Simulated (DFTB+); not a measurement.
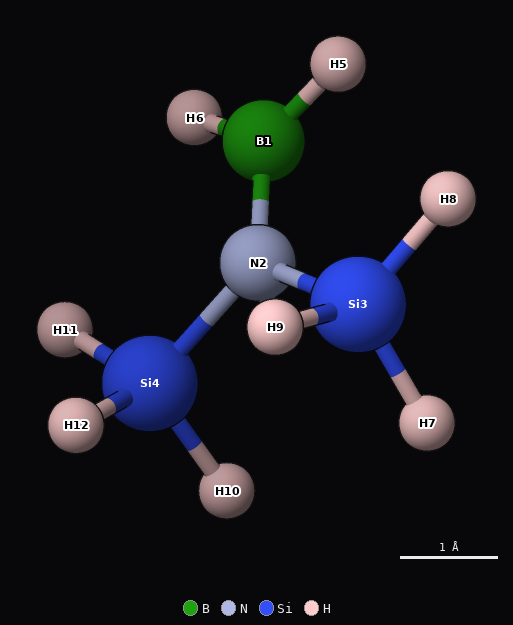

*The structure as given in the input (ball-and-stick view, seen at a tilt; atoms are numbered from 1 in the order of the input).*

Bond lengths as drawn: B–H 1.17 Å, B–N 1.40 Å, H–Si 1.46 to 1.47 Å and N–Si 1.76 Å.

## Run report: BSi2NH8, energy and gradient calculation

System: BSi2NH8, SMILES BN([SiH3])[SiH3].
Method: GFN2-xTB, R-SCC, dispersion built in (DFTB+ 25.1).

The geometry comes from this level: GFN2-xTB.

### The input (dftb_in.hsd)
```
Geometry = GenFormat {
  <<< "start.gen"
}

Hamiltonian = xTB {
  Method = "GFN2-xTB"
  SCCTolerance = 0.001
}

Analysis {
  PrintForces = Yes
}

Options {
  WriteResultsTag = Yes
}

InputVersion = 25.1
```

### File start.gen
```
12 C
B N Si H
   1  1     -1.130710      0.733200     -1.046790
   2  2     -0.200750      0.128400     -0.184810
   3  3     -0.573730     -0.224240      1.496790
   4  3      1.413050     -0.321110     -0.719210
   5  4     -2.190620      1.030440     -0.643650
   6  4     -0.839660      0.942900     -2.162980
   7  4      0.454550      0.417070      2.321380
   8  4     -1.897400      0.300170      1.806750
   9  4     -0.528660     -1.680610      1.665200
  10  4      2.372100      0.509650      0.017140
  11  4      1.514910     -0.097900     -2.156670
  12  4      1.606920     -1.737950     -0.393140
```

Hardware: 1 thread of Intel Xeon @ 2.70GHz, 189 GiB of memory available, shared host.

Run as:
```bash
dftb+ > dftb.out
```

### The program's output
```
|  DFTB+ development version (commit: a23bfb2)

Reading input file 'dftb_in.hsd'
Parser version: 14

--------------------------------------------------------------------------------

Processed input in HSD format written to 'dftb_pin.hsd'

Starting initialization...
--------------------------------------------------------------------------------
OpenMP threads:              1
Chosen random seed:          10042294
Current stacksize:           unlimited
Mode:                        Static calculation
Self consistent charges:     Yes
SCC-tolerance:                 0.100000E-02
Max. scc iterations:                    100
Shell resolved Hubbard:      Yes
Spin polarisation:           No
Nr. of up electrons:            12.000000
Nr. of down electrons:          12.000000
Periodic boundaries:         No
Electronic solver:           Relatively robust
Mixer:                       Broyden mixer
Mixing parameter:                  0.200000
Nr. of chrg. vec. in memory:            100
Max. SCC-cycles:                        100
tblite library version:      0.3.0
-> parametrization:          GFN2-xTB
-> repulsion:                Yes
-> dispersion:               Yes
-> halogen bonding:          No
-> electrostatics:           Yes
   -> isotropic:             Yes
   -> anisotropic:           Yes
   -> third-order:           Yes
Electronic temperature:              0.950045E-03 H      0.258520E-01 eV
Initial charges:             Set automatically (system chrg:   0.000E+00)
Included shells:             B:  s, p
                             N:  s, p
                            Si:  s, p, d
                             H:  s
Extra options:
                             Mulliken analysis
                             Force calculation
Force type                   original

--------------------------------------------------------------------------------

***  Geometry step: 0

 iSCC Total electronic   Diff electronic      SCC error
    1   -0.11611845E+02    0.00000000E+00    0.13305940E+01
    2   -0.11805878E+02   -0.11611845E+02    0.10246349E+01
    3   -0.11844864E+02   -0.19403299E+00    0.45823863E+00
    4   -0.11867330E+02   -0.38986303E-01    0.36940535E+00
    5   -0.11869896E+02   -0.22465910E-01    0.19015921E+00
    6   -0.11872764E+02   -0.25660208E-02    0.17267491E+00
    7   -0.11883351E+02   -0.28682935E-02    0.23258400E-01
    8   -0.11882671E+02   -0.10586770E-01    0.36742398E-01
    9   -0.11883310E+02    0.68031145E-03    0.93318132E-02
   10   -0.11883459E+02   -0.63880153E-03    0.94802077E-02
   11   -0.11883347E+02   -0.14972355E-03    0.11165645E-02
   12   -0.11883370E+02    0.11226358E-03    0.55672795E-03

Total Energy:                      -11.7697107415 H         -320.2701 eV
Extrapolated to 0K:                -11.7697107415 H         -320.2701 eV
Total Mermin free energy:          -11.7697107415 H         -320.2701 eV
Force related energy:              -11.7697107415 H         -320.2701 eV

--------------------------------------------------------------------------------
--------------------------------------------------------------------------------
SCC                                    +       0.01 ( 72.5%)       0.02 ( 81.0%)
--------------------------------------------------------------------------------
Missing                                +       0.00 ( 27.5%)       0.00 ( 19.0%)
Total                                  =       0.01 (100.0%)       0.02 (100.0%)
--------------------------------------------------------------------------------
```

### File detailed.out
```
Fermi distribution function

Calculation with static geometry

********************************************************************************
 iSCC Total electronic   Diff electronic      SCC error
   12   -0.11883370E+02    0.11226358E-03    0.55672795E-03
********************************************************************************

 Total charge:    -0.00000000

 Atomic gross charges (e)
 Atom           Charge
    1       0.27131529
    2      -0.42916168
    3       0.50707890
    4       0.50729484
    5      -0.14050861
    6      -0.14058748
    7      -0.10004085
    8      -0.08917072
    9      -0.09844289
   10      -0.09787923
   11      -0.08928291
   12      -0.10061467

Nr. of electrons (up):     24.00000000
Atom populations (up)
 Atom       Population
    1       2.72868471
    2       5.42916168
    3       3.49292110
    4       3.49270516
    5       1.14050861
    6       1.14058748
    7       1.10004085
    8       1.08917072
    9       1.09844289
   10       1.09787923
   11       1.08928291
   12       1.10061467

l-shell populations (up)
 Atom Sh.   l       Population
    1   1   0       0.91965749
    1   2   1       1.80902722
    2   1   0       1.38623498
    2   2   1       4.04292670
    3   1   0       1.38761518
    3   2   1       1.84255383
    3   3   2       0.26275209
    4   1   0       1.38793810
    4   2   1       1.84211540
    4   3   2       0.26265166
    5   1   0       1.14050861
    6   1   0       1.14058748
    7   1   0       1.10004085
    8   1   0       1.08917072
    9   1   0       1.09844289
   10   1   0       1.09787923
   11   1   0       1.08928291
   12   1   0       1.10061467

Orbital populations (up)
 Atom Sh.   l   m       Population  Label
    1   1   0   0       0.91965749  s
    1   2   1  -1       0.36460497  p_y
    1   2   1   0       0.74091938  p_z
    1   2   1   1       0.70350286  p_x
    2   1   0   0       1.38623498  s
    2   2   1  -1       1.48894671  p_y
    2   2   1   0       1.26939527  p_z
    2   2   1   1       1.28458472  p_x
    3   1   0   0       1.38761518  s
    3   2   1  -1       0.65246992  p_y
    3   2   1   0       0.55017921  p_z
    3   2   1   1       0.63990470  p_x
    3   3   2  -2       0.04658636  d_xy
    3   3   2  -1       0.04979212  d_yz
    3   3   2   0       0.05037707  d_z2
    3   3   2   1       0.08335835  d_xz
    3   3   2   2       0.03263818  d_x2-y2
    4   1   0   0       1.38793810  s
    4   2   1  -1       0.64753321  p_y
    4   2   1   0       0.63564848  p_z
    4   2   1   1       0.55893371  p_x
    4   3   2  -2       0.08169615  d_xy
    4   3   2  -1       0.02623259  d_yz
    4   3   2   0       0.02272615  d_z2
    4   3   2   1       0.06731520  d_xz
    4   3   2   2       0.06468157  d_x2-y2
    5   1   0   0       1.14050861  s
    6   1   0   0       1.14058748  s
    7   1   0   0       1.10004085  s
    8   1   0   0       1.08917072  s
    9   1   0   0       1.09844289  s
   10   1   0   0       1.09787923  s
   11   1   0   0       1.08928291  s
   12   1   0   0       1.10061467  s

Fermi level:                        -0.2988585426 H           -8.1324 eV
Band energy:                       -11.8040193751 H         -321.2037 eV
TS:                                  0.0000000000 H            0.0000 eV
Band free energy (E-TS):           -11.8040193751 H         -321.2037 eV
Extrapolated E(0K):                -11.8040193751 H         -321.2037 eV
Input / Output electrons (q):     24.0000000000     24.0000000000

Energy H0:                         -11.9509772339 H         -325.2026 eV
Energy SCC:                          0.0676075056 H            1.8397 eV
Total Electronic energy:           -11.8833697283 H         -323.3629 eV
Repulsive energy:                    0.1223675847 H            3.3298 eV
Total energy:                      -11.7697107415 H         -320.2701 eV
Extrapolated to 0:                 -11.7697107415 H         -320.2701 eV
Total Mermin free energy:          -11.7697107415 H         -320.2701 eV
Force related energy:              -11.7697107415 H         -320.2701 eV

Non-constrained calculation

SCC converged

Total Forces
    1     -0.000014909111      0.000371117797     -0.000006796885
    2      0.000134945593     -0.000172185572     -0.000059296090
    3      0.000161931616     -0.000251551909     -0.000157075927
    4      0.000071196154     -0.000103403954      0.000072123607
    5      0.000017471827     -0.000124040275     -0.000110347099
    6     -0.000114017841     -0.000096349071      0.000107525100
    7      0.000066533500      0.000096762895      0.000084685163
    8     -0.000235866152      0.000108849681      0.000067380752
    9      0.000015055796      0.000092041932      0.000010743780
   10     -0.000088898984     -0.000141835013     -0.000090671102
   11      0.000002238626      0.000016783844      0.000151687818
   12     -0.000015681025      0.000203809645     -0.000069959117

Maximal derivative component:        0.371118E-03 au

Dipole moment:    0.36020797   -0.23111139    0.33366806 au
Dipole moment:    0.91555741   -0.58742662    0.84809969 Debye
```

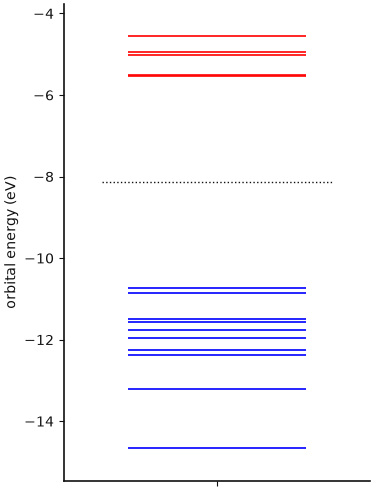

*Orbital energies near the frontier; the dotted line parts filled from empty levels, and levels within 0.02 eV of each other stand side by side.*

Highest filled −10.74 eV, lowest empty −5.53 eV, 5.21 eV apart.

### Key numbers

| quantity | value |
| --- | --- |
| outcome | converged |
| total energy | −11.769711 hartree |
| basis functions | 34 |
| largest force | 0.019 eV/Å |
| HOMO | −10.74 eV |
| LUMO | −5.53 eV |
| dipole moment | 1.38 D |
| peak memory | 0.07 GiB |

### Remarks

Settings chosen away from the usual ones: scf_conv. These settings are looser than, or depart from, a standard set-up, so the numbers are not reference values for this system.

The DFTB+ run behind this (12 atoms in its input) took 0.08 s on one thread of Intel Xeon at 2.7 GHz. The machine was shared, so the time is rough.
